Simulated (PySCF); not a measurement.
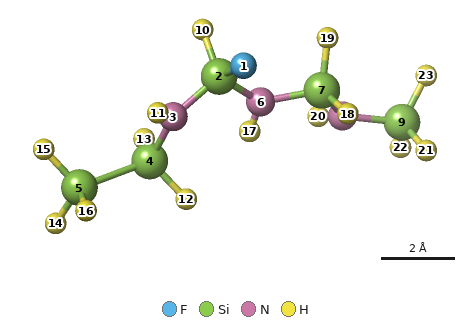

Figure 1. The input geometry (ball-and-stick view, seen at a tilt; atoms are numbered from 1 in the order of the input). Bond lengths as drawn: F–Si 1.61 Å, H–N 1.01 Å, H–Si 1.45 to 1.48 Å, N–Si 1.71 to 1.73 Å and Si–Si 2.30 Å.

**NMR shielding calculation, with input and output: Si5N3H14F**

The run: NMR shielding calculation of Si5N3H14F. Method and program: GIAO PBE0/6-31G* NMR shielding, non-relativistic, gas phase (PySCF 2.14.0).

The geometry comes from this level: GFN2-xTB. Figures and captions count atoms from 1; the log counts them from 0 in places.

**Input file**
```
{"job": {"xc": "PBE0", "basis": "6-31G*", "kind": "nmr", "pop": false}, "charge": 0, "multiplicity": 1}
F     -1.598678     1.390573     2.009344
Si    -1.251983     1.185322     0.447856
N     -2.302668    -0.052926    -0.116946
Si    -2.052857    -1.220096    -1.375388
Si    -4.090634    -2.205887    -1.789281
N      0.374638     0.686118     0.273855
Si     1.692461     1.140439     1.298079
N      3.106099     0.629994     0.443324
Si     4.726485     0.638382     1.044105
H     -1.506113     2.485921    -0.152833
H     -3.190451    -0.074054     0.355284
H     -1.002141    -2.168679    -0.953303
H     -1.468958    -0.486823    -2.512268
H     -3.990249    -3.160153    -2.896702
H     -5.148551    -1.258748    -2.165916
H     -4.640539    -2.959047    -0.654620
H      0.528312    -0.102188    -0.330776
H      1.699055     0.443767     2.584541
H      1.612035     2.593580     1.472765
H      3.017630     0.642896    -0.559876
H      4.750542    -0.190104     2.246924
H      5.543936     0.075965    -0.032489
H      5.187875     1.992733     1.374399
```

The first line tells a small driver script what to run in PySCF; the rest is the geometry in Å.

Machine: 1 CPU thread, shared host.

Launch command:
```bash
OMP_NUM_THREADS=1 python <driver script> task.json out
```

**Log**
```
coarse grid: 21072 points
cycle   1  E = -1719.1224959853  dE =  6.049e-01  |g| = 8.451e-01  |ddm| = 4.234e+00
cycle   2  E = -1718.9932243278  dE =  1.293e-01  |g| = 1.163e+00  |ddm| = 1.615e+00
cycle   3  E = -1719.2630488356  dE = -2.698e-01  |g| = 5.619e-02  |ddm| = 1.016e+00
cycle   4  E = -1719.2636515274  dE = -6.027e-04  |g| = 3.061e-02  |ddm| = 8.427e-02
cycle   5  E = -1719.2638473597  dE = -1.958e-04  |g| = 8.496e-03  |ddm| = 3.063e-02
cycle   6  E = -1719.2638645561  dE = -1.720e-05  |g| = 8.901e-04  |ddm| = 8.954e-03
cycle   7  E = -1719.2638647878  dE = -2.318e-07  |g| = 2.792e-04  |ddm| = 1.449e-03
final grid: 179424 points
cycle   8  E = -1719.1623447344  dE = -1.551e-05  |g| = 8.381e-03  |ddm| = 1.863e-02
cycle   9  E = -1719.1623274232  dE =  1.731e-05  |g| = 1.226e-02  |ddm| = 1.652e-02
cycle  10  E = -1719.1623602483  dE = -3.283e-05  |g| = 4.160e-04  |ddm| = 9.991e-03
cycle  11  E = -1719.1623602814  dE = -3.313e-08  |g| = 1.908e-04  |ddm| = 5.530e-04
cycle  12  E = -1719.1623602872  dE = -5.813e-09  |g| = 4.819e-05  |ddm| = 1.769e-04
cycle  13  E = -1719.1623602878  dE = -6.062e-10  |g| = 9.138e-06  |ddm| = 6.125e-05
```

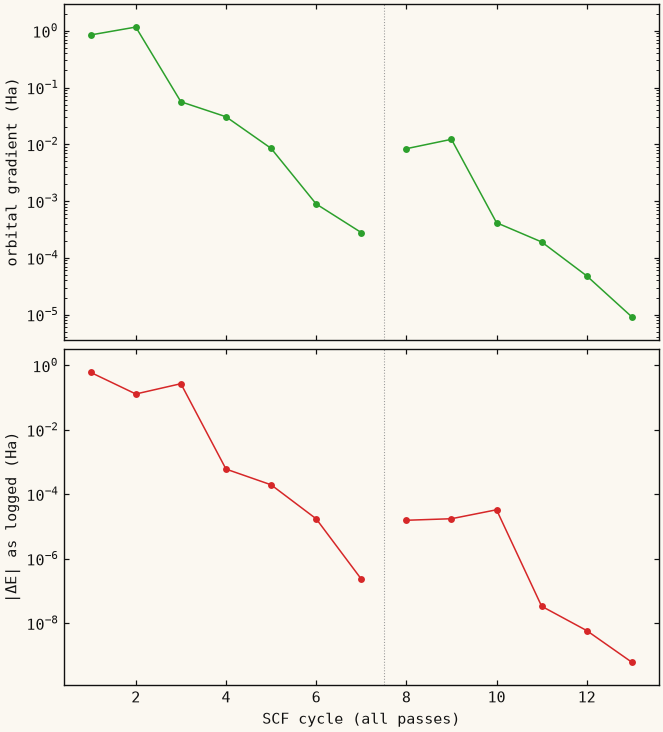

Figure 2. Convergence of the self-consistent field: orbital gradient and size of the energy change against the SCF cycle. The dotted line marks the change from a coarse to the final integration grid. The first 7 cycles use a coarse grid, the final grid takes over at cycle 8, and the field converges after 13 cycles in all.

```
converged SCF energy = -1719.1623602878

GIAO shielding tensors (ppm)
atom      isotropic    diamagn.    paramagn.     s11        s22        s33       span
  0 F      328.492     469.462    -140.970    295.400    309.315    380.762     85.362
  1 Si     433.349     882.470    -449.121    419.142    438.649    442.257     23.115
  2 N      255.414     323.284     -67.870    221.098    245.062    300.082     78.984
  3 Si     446.570     884.402    -437.832    411.115    423.186    505.410     94.295
  4 Si     497.493     880.022    -382.529    484.516    497.596    510.366     25.850
  5 N      237.441     330.115     -92.674    199.555    230.866    281.902     82.347
  6 Si     431.037     884.960    -453.923    411.321    416.368    465.422     54.101
  7 N      264.322     324.673     -60.351    232.498    267.628    292.841     60.343
  8 Si     446.882     881.737    -434.854    408.439    434.045    498.163     89.724
  9 H       26.871      31.417      -4.545     23.315     24.416     32.884      9.569
 10 H       32.826      31.031       1.795     23.330     31.642     43.506     20.176
 11 H       27.130      33.826      -6.696     22.658     26.895     31.838      9.180
 12 H       27.236      32.733      -5.497     23.554     26.279     31.874      8.320
 13 H       28.947      27.824       1.123     25.592     26.326     34.922      9.331
 14 H       28.749      28.113       0.637     25.328     26.906     34.014      8.686
 15 H       28.709      28.878      -0.169     25.350     26.890     33.888      8.538
 16 H       32.124      39.399      -7.275     22.991     33.149     40.231     17.240
 17 H       26.766      32.734      -5.968     22.458     26.333     31.508      9.050
 18 H       26.741      31.372      -4.632     22.450     26.205     31.568      9.118
 19 H       33.300      34.557      -1.257     23.816     32.469     43.614     19.798
 20 H       27.313      28.906      -1.593     23.550     25.904     32.485      8.935
 21 H       27.444      28.455      -1.011     23.851     25.729     32.751      8.901
 22 H       27.336      27.344      -0.009     23.237     25.629     33.141      9.904
```

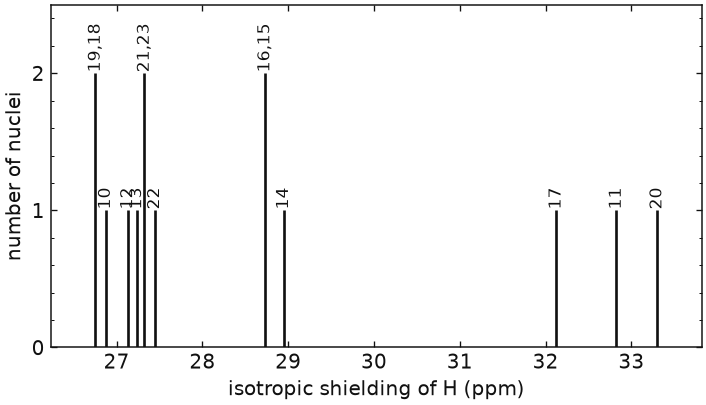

Figure 3. Isotropic shieldings of the hydrogen nuclei in this fixed geometry, labelled by atom number; shielding grows to the right, so chemical shift grows to the left. The least shielded is H19 (26.7 ppm), the most shielded H20 (33.3 ppm).

**Results in brief**

- outcome: converged
- total energy: −1719.162360 hartree
- HOMO: −7.26 eV
- LUMO: −0.31 eV
- dipole moment: 2.25 D
- isotropic shielding, F: 328.5 ppm
- isotropic shielding, Si: 431.0 to 497.5 ppm
- isotropic shielding, N: 237.4 to 264.3 ppm
- isotropic shielding, H: 26.7 to 33.3 ppm
- wall time: 34 s
- peak memory: 0.95 GiB

Hardware used: one thread of Arm Neoverse V1. The machine was shared with other jobs.
